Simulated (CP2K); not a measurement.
# Distances in 55SiO₂–35ZnO–10Al₂O₃ (mol %) glass

A 55SiO₂–35ZnO–10Al₂O₃ (mol %) glass at 3.16 g/cm³. 114 atoms were held at 4000 K as a melt, then quenched to 300 K at 60 K/ps, with the pair potential of Pedone and co-workers (2006). After that cell and atoms were relaxed with PBE in CP2K, which took the density from 3.24 to 3.16 g/cm³. g(r) compares the number of pairs at each distance with that of a uniform spread of atoms; distances are smeared by 0.09 Å. Other pairs aren't drawn.

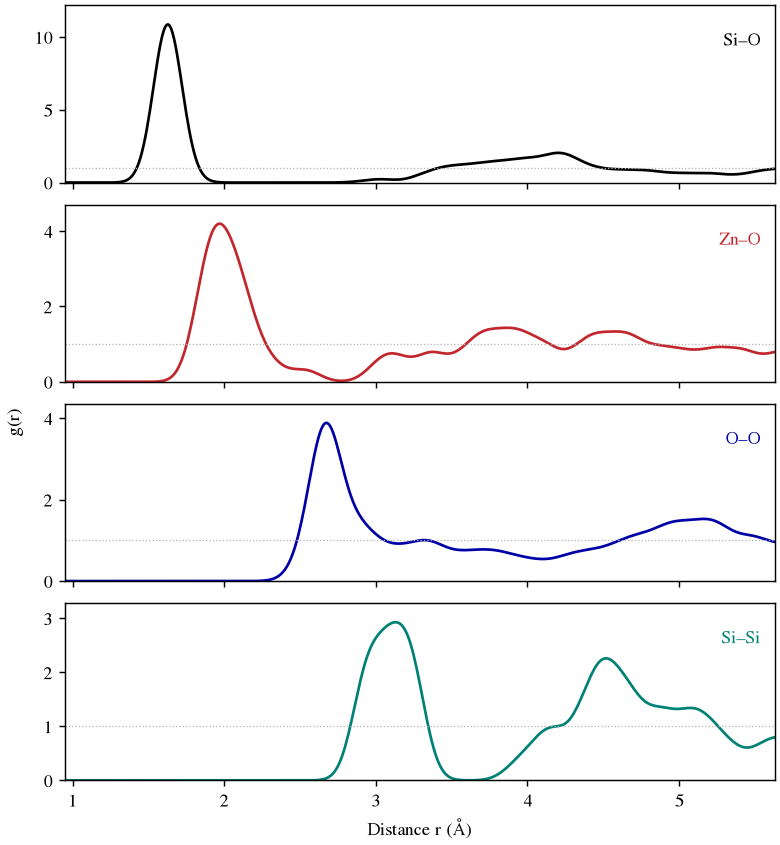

The Si–O bonds average 1.64 Å, with a spread of 0.03 Å, and no Si–O pair lies between 1.75 and 2.91 Å, so neighbours can be counted without a choice of cutoff: every Si atom has four. The first O–O peak is at 2.67 Å, 1.63 times the bond length; in a regular tetrahedron the edge is 1.63 times the distance from the centre to a corner. The Zn–O bonds average 2.07 Å, with a spread of 0.18 Å. Any cutoff between 2.58 and 2.97 Å counts the same neighbours: 4.14 for each Zn atom on average. The curves end at 5.6 Å, half the width of the periodic box.

Values given without a source come from calculations.

The run (CP2K, relaxation, PBE, Al4Zn7Si11O35, 114 atoms, k-mesh 1×1×1, basis DZVP-MOLOPT-SR-GTH) took 51 min on 4 MPI ranks of Arm Neoverse V1, shared host.
